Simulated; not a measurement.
HC18N: several calculations on one system

**1. Relaxation**

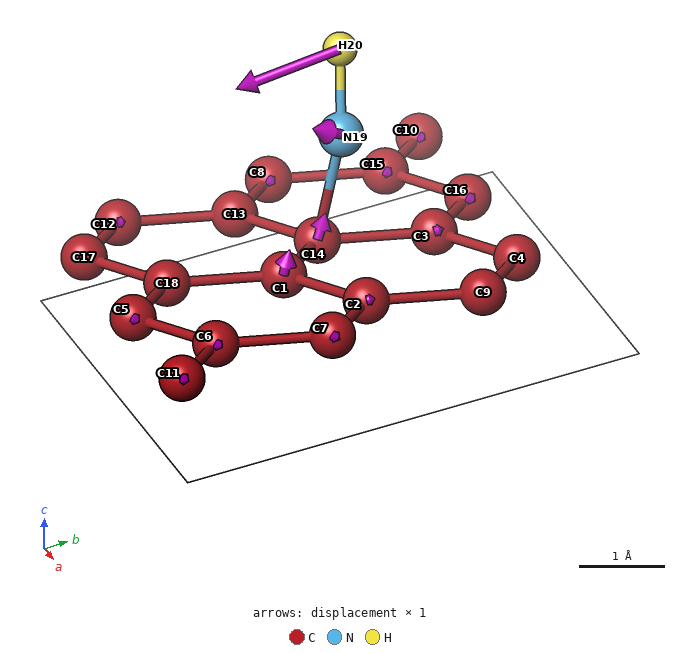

A relaxation of a slab of composition HC18N. The starting structure is drawn; purple arrows show the displacements, at their true length.

The picture is a ball-and-stick view of the cell of the calculation, outlined in the plane, without the vacuum (origin shifted), seen slightly off an axis.

It is NH on graphene monolayer, set down by a guess. The run was meant to prepare an end point of a later path (dissociation) calculation, from a guessed geometry; whether the relaxed structure still is that end point isn't judged here.

The calculation used DFT PBEsol, scalar-relativistic, plane waves, PAW.

The input:
```yaml
crystal:
  lattice:
    - [7.398, 0.0, 0.0]
    - [-3.699, 6.406856, 0.0]
    - [0.0, 0.0, 11.0]
  atoms:
    - { symbol: C, position: [0.0, 0.0, 0.0909091] }
    - { symbol: C, position: [0.2222222, 0.1111111, 0.0909091] }
    - { symbol: C, position: [0.0, 0.3333333, 0.0909091] }
    - { symbol: C, position: [0.2222222, 0.4444444, 0.0909091] }
    - { symbol: C, position: [0.0, 0.6666667, 0.0909091] }
    - { symbol: C, position: [0.2222222, 0.7777778, 0.0909091] }
    - { symbol: C, position: [0.3333333, 0.0, 0.0909091] }
    - { symbol: C, position: [0.5555556, 0.1111111, 0.0909091] }
    - { symbol: C, position: [0.3333333, 0.3333333, 0.0909091] }
    - { symbol: C, position: [0.5555556, 0.4444444, 0.0909091] }
    - { symbol: C, position: [0.3333333, 0.6666667, 0.0909091] }
    - { symbol: C, position: [0.5555556, 0.7777778, 0.0909091] }
    - { symbol: C, position: [0.6666667, 0.0, 0.0909091] }
    - { symbol: C, position: [0.8888889, 0.1111111, 0.0909091] }
    - { symbol: C, position: [0.6666667, 0.3333333, 0.0909091] }
    - { symbol: C, position: [0.8888889, 0.4444444, 0.0909091] }
    - { symbol: C, position: [0.6666667, 0.6666667, 0.0909091] }
    - { symbol: C, position: [0.8888889, 0.7777778, 0.0909091] }
    - { symbol: "N", position: [0.9608258, 0.1402959, 0.2209091] }
    - { symbol: H, position: [0.9481439, 0.1418348, 0.3145455] }
basis:
  ecutwfc: 420.0
kpoints:
  mp_grid: { grid: [2, 2, 1] }
hamiltonian:
  xc: pbesol
scf:
  occupations: { method: fermi_dirac, width: 0.05 }
  lower_state_search: "off"
relax:
  f_tol: 0.03
  max_steps: 60
  adjacent_minimum: "off"
```

Command:
```bash
dft run input.yaml --threads 1 --pin off --max-ram 3072MiB --backend cpu --events-out ev --progress --plain --runs-dir out
```

Q: What happened in the run?

A: After 10 accepted moves (11 points after the start) the energy has fallen by 3.290 eV per cell of the calculation. The largest force component goes from 2.6 to 0.026 eV/Å. The line search rejected the trial step at point 9 of the run, counted from 0. The largest move relative to the structure's centre is that of H20, 1.33 Å at 70° to the normal (−c side). Largest moves by element: H 1.33 Å, N 0.49 Å, C 0.35 Å. The cell doesn't change. Near-neighbour distances that change, for instance: C3–N19 1.938 → 2.452 Å, C1–N19 1.873 → 1.480 Å, C1–C14 1.424 → 1.522 Å, C1–C2 1.424 → 1.466 Å. New near contacts form: C1–N19 (1.87 → 1.48 Å). Bond angles that change, for instance: C14–N19–H20 157.1° → 107.8°, C3–C14–N19 82.9° → 112.7°, C1–C14–N19 79.5° → 59.1°.

Limits of the set-up: the periodic images lie only 7.4 Å apart, so the values are limited by the cell's size.

**2. Relaxation**

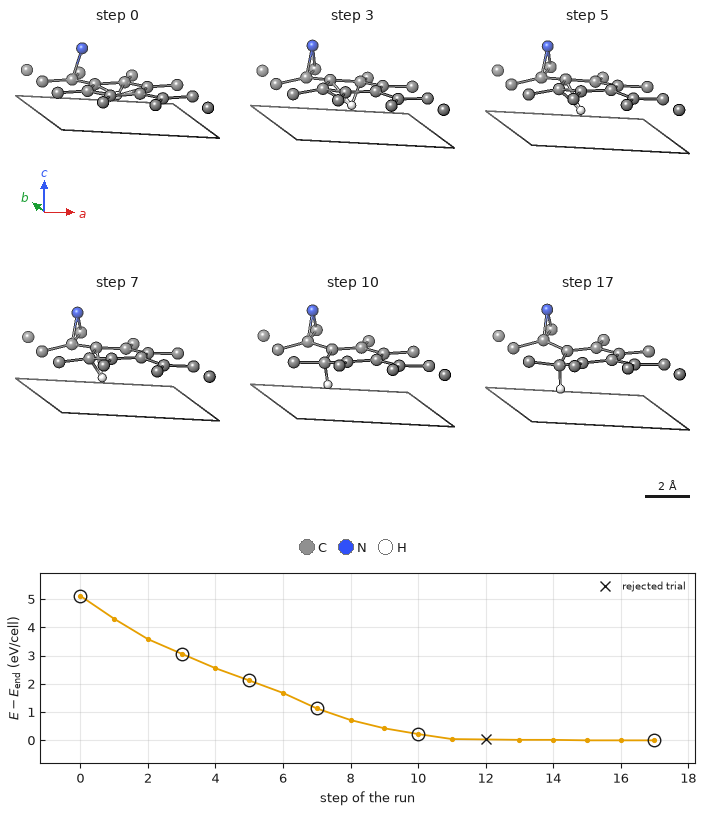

Frames of a relaxation of a slab of composition HC18N, marked on the history of the run. Style: ball-and-stick. Shown: the cell of the calculation, outlined in the plane, without the vacuum (origin shifted), slightly off an axis.

It is NH on graphene monolayer, set down by a guess. The run was meant to prepare an end point of a later path (dissociation) calculation, from a guessed geometry; whether the relaxed structure still is that end point isn't judged here.

Computed with an electronic-structure code, DFT PBEsol, scalar-relativistic, plane waves, PAW. Settings: plane-wave cutoff 420 eV; k-point mesh 2 × 2 × 1; occupations fermi dirac; smearing width 0.05 eV; no spin polarisation; atoms relaxed in a fixed cell; force threshold 0.03 eV/Å; at most 60 steps.

Question: Describe the path.

Answer: The atom that moves furthest relative to the structure's centre is the H atom (1.73 Å at 48° to the normal (−c side)). By element the largest moves are H 1.73 Å, N 0.50 Å, C 0.49 Å. The cell doesn't change. Some distances before and after: C–H 1.457 → 3.151 Å, C–H 1.457 → 2.860 Å, C–H 1.457 → 2.062 Å, C–H 1.457 → 2.033 Å. New near contacts form: C–N (1.90 → 1.44 Å). Bond angles that change, for instance: C–C–N 80.9° → 111.6°, C–C–N 80.9° → 57.6°, C–C–C 120.0° → 114.8°. Over 16 accepted moves (17 points after the start) the energy falls by 5.115 eV per cell of the calculation. The largest force component goes from 2.3 to 0.0051 eV/Å. The line search rejected the trial step at point 12 of the run, counted from 0. From step 0 to 3: the H atom moves most (0.46 Å), energy −2.049 eV per cell of the calculation. From step 3 to 5: the H atom moves most (0.38 Å), energy −0.945 eV per cell of the calculation. From step 5 to 7: the H atom moves most (0.39 Å), energy −0.991 eV per cell of the calculation. From step 7 to 10: the H atom moves most (0.54 Å), energy −0.906 eV per cell of the calculation. From step 10 to 17: the H atom moves most (0.35 Å), energy −0.224 eV per cell of the calculation.

Limits of the set-up: the periodic images lie only 7.4 Å apart, so the values are limited by the cell's size.

**3. Path**

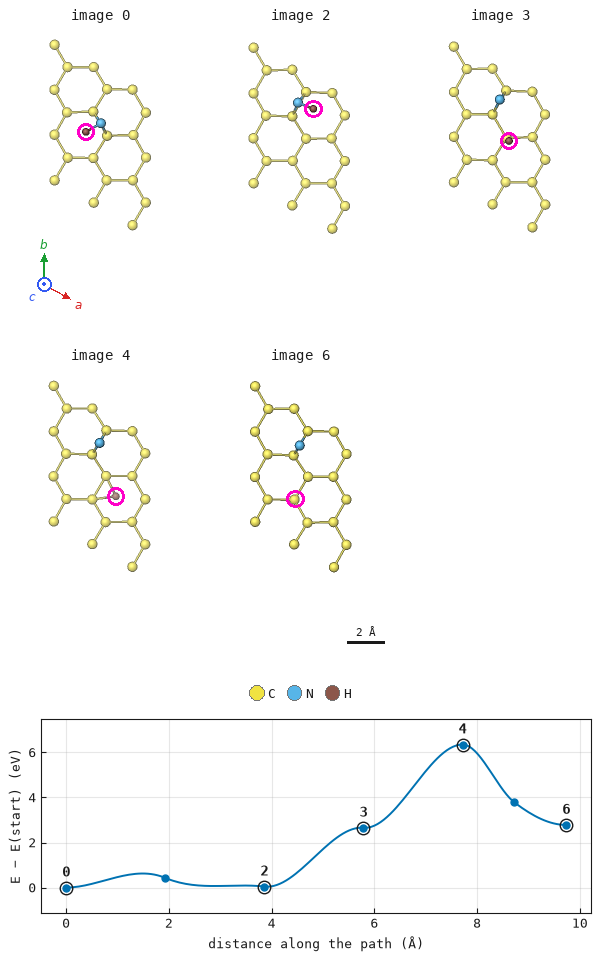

A search for the minimum-energy path of NH on graphene monolayer (20 atoms in the cell) by the nudged elastic band. Images are numbered from 0 (start) to 6 (end). Style: ball-and-stick. Shown: the simulation cell, with the vacuum cut short (origin moved), along the c axis. The moving atom is ringed, with any periodic copies. Bonds to atoms that aren't drawn are left out.

All numbers below come from an electronic-structure code, DFT PBEsol, scalar-relativistic, plane waves, PAW. Set-up: plane-wave cutoff 420 eV; k-point mesh 2 × 2 × 1; Fermi-Dirac smearing 0.05 eV; 5 movable images; climbing image; force threshold 0.03 eV/Å; iteration limit 66; starting path by image-dependent pair potential.

Describe the mechanism and the energy profile.

The path has more than one stage, and so few images may leave a stage unresolved. The H atom travels furthest, 3.81 Å from end to end, on a path that bends up to 1.93 Å away from the straight line. At the highest image its nearest neighbour (C) is 1.23 Å away, against 1.03 Å at the start, and the surrounding atoms stand up to 0.63 Å off the mean of their end positions. Breaking: C–N (1.48 → 2.38 Å), H–N (1.03 → 4.25 Å). Forming: C–H (2.47 → 1.13 Å), C–N (2.45 → 1.44 Å). The highest point, image 4, lies 6.35 eV above the start and 3.57 eV above the end; the end is at +2.78 eV relative to the start. The profile has 2 maxima (images 1, 4) with a dip at image 2 (+0.05 eV), so the process runs in steps. The band converged in 56 iterations. The climbing image converged on the top of the path. A check of its curvatures didn't confirm a first-order saddle.

Limits of the set-up: the periodic images lie only 7.4 Å apart, so the values are limited by the cell's size.

Cost: 23 min on 1 thread of AMD EPYC 7R43 64-Core Processor (Zen 3), with other jobs on the host, peak memory 1 GiB.
